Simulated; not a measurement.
**C2H4OS2: harmonic frequencies at the relaxed geometry from a Python script**

At which frequencies does C2H4OS2 vibrate? Aim: harmonic frequencies at the relaxed geometry, for C2H4OS2, run from a script.

Computed with an electronic-structure code, driven from Python. Level of theory: PBE0/def2-SVP.

### 1 The system

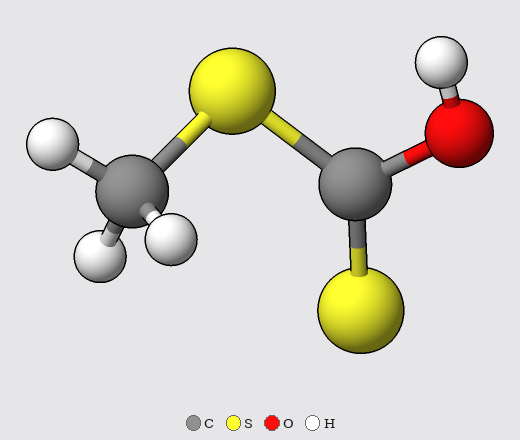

The structure that the script starts from, seen from a chosen angle (carbon grey, sulfur yellow, oxygen red, hydrogen white).

No structure file is read: the coordinates are typed or built in the script.

### 2 The code

Contents of run_freq.py:

```python
'''Vibrations of C2H4OS2.'''

import dft as az
from ase import Atoms
import numpy as np

atoms = Atoms(['C', 'S', 'C', 'O', 'S', 'H', 'H', 'H', 'H'], positions=[
    (-0.1637, 0.3952, 1.4148),
    (0.8823, 0.6356, -0.0182),
    (-0.0633, -0.1754, -1.2672),
    (0.712, -1.1016, -1.9632),
    (-1.6045, 0.0825, -1.7128),
    (-0.4858, -0.5944, 1.535),
    (0.3339, 0.7796, 2.3083),
    (-1.0781, 1.0599, 1.2801),
    (1.5557, -1.1276, -1.5939),
])
system = az.Crystal.molecule_from_ase(atoms)

model = system.calculation().basis(gaussian='def2-SVP').functional('pbe0')
symbols = [site.symbol for site in system.cartesian_sites]
start = np.array([site.position_ang for site in system.cartesian_sites], dtype=float)
report = model.relax(force_tolerance=0.003).run().report
end = np.array(report['positions_ang'])

print('bond        before    after (A)')
for i, j in [(0, 1), (0, 5), (0, 6), (0, 7), (1, 2), (2, 3), (2, 4), (3, 8)]:
    d0, d1 = (np.linalg.norm(xyz[i] - xyz[j]) for xyz in (start, end))
    print(f'{symbols[i]}{i}-{symbols[j]}{j}'.ljust(10), f'{d0:8.4f} {d1:8.4f}')

# frequencies need a stationary point, so they are taken at the relaxed geometry
minimum = az.Crystal.molecule()
for symbol, xyz in zip(symbols, end):
    minimum = minimum.atom(symbol, xyz.tolist())
vibrating = (
    minimum.calculation()
    .basis(gaussian='def2-SVP')
    .functional('pbe0')
    .phonons(temperatures=(200, 600, 100))
)
vib = vibrating.run().report['vibrations']
sums = vib['harmonic_sums']
modes = [m['omega_inv_cm'] for m in sums['modes_at_gamma'] if m['rigid_motion'] == 'no']
print('frequencies (1/cm):', ' '.join(f'{w:.0f}' for w in modes))
print('imaginary modes:', sum(w < 0 for w in modes), ' zero-point energy:', round(sums['zero_point_energy_ev'], 4), 'eV')
print('T (K)   F_vib (eV)   S_vib (meV/K)   C_vib (meV/K)')
for row in zip(sums['temperatures_k'], sums['vibrational_free_energy_ev'], vib['entropy_ev_per_k'], vib['heat_capacity_ev_per_k']):
    print(f'{row[0]:6.1f} {row[1]:11.4f} {1000 * row[2]:13.4f} {1000 * row[3]:15.4f}')
```

### 3 What the engine is handed

The engine receives this input (first run):

```yaml
crystal:
  periodic: [false, false, false]
  atoms:
    - { symbol: C, position_ang: [-0.1637, 0.3952, 1.4148] }
    - { symbol: S, position_ang: [0.8823, 0.6356, -0.0182] }
    - { symbol: C, position_ang: [-0.0633, -0.1754, -1.2672] }
    - { symbol: O, position_ang: [0.712, -1.1016, -1.9632] }
    - { symbol: S, position_ang: [-1.6045, 0.0825, -1.7128] }
    - { symbol: H, position_ang: [-0.4858, -0.5944, 1.535] }
    - { symbol: H, position_ang: [0.3339, 0.7796, 2.3083] }
    - { symbol: H, position_ang: [-1.0781, 1.0599, 1.2801] }
    - { symbol: H, position_ang: [1.5557, -1.1276, -1.5939] }
basis:
  gaussian:
    orbitals: def2-SVP
hamiltonian:
  xc: pbe0
relax:
  f_tol: 0.003
```

### 4 Launch

Command:

```bash
> python run_freq.py
```

What it wrote:

```text
bond        before    after (A)
C0-S1        1.7904   1.7946
C0-H5        1.0476   1.0982
C0-H6        1.0926   1.0990
C0-H7        1.1385   1.0982
S1-C2        1.7641   1.7654
C2-O3        1.3940   1.3324
C2-S4        1.6249   1.6273
O3-H8        0.9214   0.9697
frequencies (1/cm): 89 126 221 385 417 452 562 619 761 971 973 1010 1292 1322 1411 1418 1437 3072 3199 3199 3775
imaginary modes: 0  zero-point energy: 1.6558 eV
T (K)   F_vib (eV)   S_vib (meV/K)   C_vib (meV/K)
 200.0      1.6268        0.3502          0.4321
 300.0      1.5810        0.5647          0.6357
 400.0      1.5141        0.7724          0.8109
 500.0      1.4269        0.9692          0.9533
 600.0      1.3207        1.1534          1.0664
```

It took 3.6 min on 1 thread of Arm Neoverse V2, shared host; peak memory 0.29 GiB.

### 5 What changed from run to run

The engine's inputs for the other runs:

Run 2, against run 1:

```diff
@@ -4,9 +4,9 @@
-    - { symbol: C, position_ang: [-0.1637, 0.3952, 1.4148] }
-    - { symbol: S, position_ang: [0.8823, 0.6356, -0.0182] }
-    - { symbol: C, position_ang: [-0.0633, -0.1754, -1.2672] }
-    - { symbol: O, position_ang: [0.712, -1.1016, -1.9632] }
-    - { symbol: S, position_ang: [-1.6045, 0.0825, -1.7128] }
-    - { symbol: H, position_ang: [-0.4858, -0.5944, 1.535] }
-    - { symbol: H, position_ang: [0.3339, 0.7796, 2.3083] }
-    - { symbol: H, position_ang: [-1.0781, 1.0599, 1.2801] }
-    - { symbol: H, position_ang: [1.5557, -1.1276, -1.5939] }
+    - { symbol: C, position_ang: [-0.2527523097172615, 0.4945459385575698, 1.423945281535694] }
+    - { symbol: S, position_ang: [0.9840564888182141, 0.005673817504394727, 0.2190563446877195] }
+    - { symbol: C, position_ang: [-0.0005848770092275609, -0.4050330393959018, -1.1875248955123754] }
+    - { symbol: O, position_ang: [0.7495474355775122, -0.8026918003231884, -2.2144140527187135] }
+    - { symbol: S, position_ang: [-1.623296355618945, -0.3290694938572389, -1.2838040762640839] }
+    - { symbol: H, position_ang: [-0.935875123480972, -0.3417513087246537, 1.6238544478140662] }
+    - { symbol: H, position_ang: [0.30195923757982984, 0.7662088666242265, 2.3329715806330804] }
+    - { symbol: H, position_ang: [-0.8251230301149204, 1.3537022719569407, 1.0494470969505079] }
+    - { symbol: H, position_ang: [1.69056853396577, -0.787785252342149, -1.9806317271258957] }
@@ -18,2 +18,5 @@
-relax:
-  f_tol: 0.003
+phonons:
+  temperatures:
+    t_min: 200.0
+    t_max: 600.0
+    t_step: 100.0
```

Lines on the test bed's own set-up are left out of the output.

A comment line of the script is reworded here; the code is as run.

### 6 The engine's runs

One row for each of the 2 runs:

| run | kind of run | energy from run 1 (eV) | SCF cycles in all | CPU time (s) |
| --- | --- | --- | --- | --- |
| 1 | relaxation | 0.0000 | 122 | 67 |
| 2 | phonons | 0.0000 | 340 | 150 |

### 7 The relaxation of run 1, step by step

The steps of the relaxation:

```
step  E - E(step 1) (eV)  largest force component (eV/Å)
   1              0.0000                          3.7216
   2             -0.3341                          1.1621
   3             -0.3608                          1.4652
   4             -0.4429                          1.2949
   5             -0.4981                          0.5623
   6             -0.5149                          0.2771
   7             -0.5228                          0.1351
   8             -0.5241                          0.0876
   9             -0.5249                          0.0312
  10             -0.5250                          0.0359
  11             -0.5241                          0.1314
  12             -0.5251                          0.0024
  13             -0.5251                          0.0036
  14             -0.5251                          0.0025
```

Step 1 is the start. Step 11 was tried and not accepted.

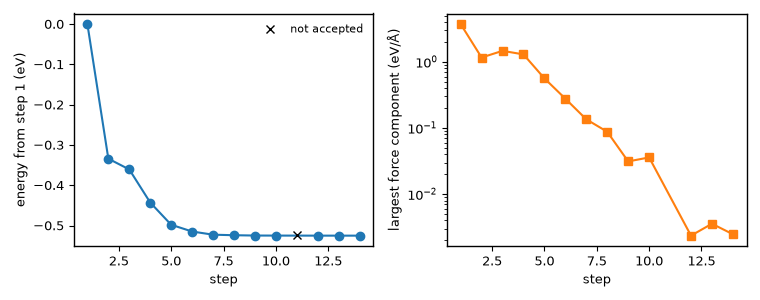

Energy and largest force along the relaxation.

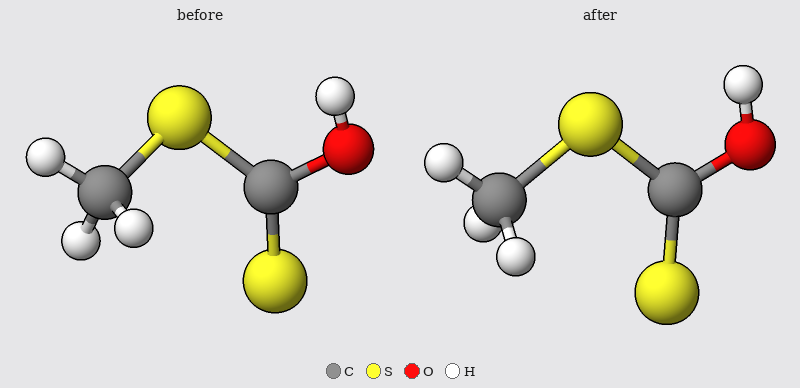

Before and after, at one scale.

Before: Bond lengths: C1–S2 1.790 Å, S2–C3 1.764 Å, C3–O4 1.394 Å, C3–S5 1.625 Å, C1–H6 1.048 Å, C1–H7 1.093 Å, C1–H8 1.138 Å, O4–H9 0.921 Å. Angles: C1–S2–C3 101.1°, S2–C1–H6 113.5°, S2–C1–H7 110.0°, S2–C1–H8 107.2°, H6–C1–H7 112.2°, H6–C1–H8 108.6°, H7–C1–H8 104.9°, S2–C3–O4 111.2°, S2–C3–S5 129.0°, O4–C3–S5 119.7°, C3–O4–H9 109.1°.

After: Bond lengths: C1–S2 1.795 Å, S2–C3 1.765 Å, C3–O4 1.332 Å, C3–S5 1.627 Å, C1–H6 1.098 Å, C1–H7 1.099 Å, C1–H8 1.098 Å, O4–H9 0.970 Å. Angles: C1–S2–C3 102.4°, S2–C1–H6 110.1°, S2–C1–H7 106.0°, S2–C1–H8 110.1°, H6–C1–H7 110.6°, H6–C1–H8 109.5°, H7–C1–H8 110.6°, S2–C3–O4 111.7°, S2–C3–S5 126.3°, O4–C3–S5 122.0°, C3–O4–H9 110.9°.

### 8 Vibrations

Frequencies (cm⁻¹; negative: imaginary): 89, 126, 221, 385, 417, 452, 562, 619, 761, 971, 973, 1010, 1292, 1322, 1411, 1418, 1437, 3072, 3199, 3199, 3775.

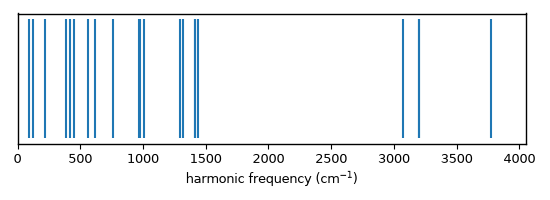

The harmonic frequencies as lines of equal height (no intensities).

### 9 Outcome

| quantity | value |
| --- | --- |
| runs compared | 2 |
| moves of the relaxation of run 1 | 12 |
| energy gained in run 1 | 0.525 eV |
| last largest force component of run 1 | 0.0025 eV/Å |
| highest frequency | 3775 cm⁻¹ |
| imaginary modes | 0 |
| zero-point energy | 1.656 eV |

What this shows: Run 1: After 12 moves the largest shift is 0.681 Å, of atom 2 (S). All frequencies are real, so the geometry is a minimum. The values are harmonic; measured fundamentals also hold anharmonic shifts, mostly downward for stretches. The frequencies are harmonic and unscaled, in a modest basis. The result belongs to the one conformer reached from this start, and soft torsions count as harmonic oscillators.
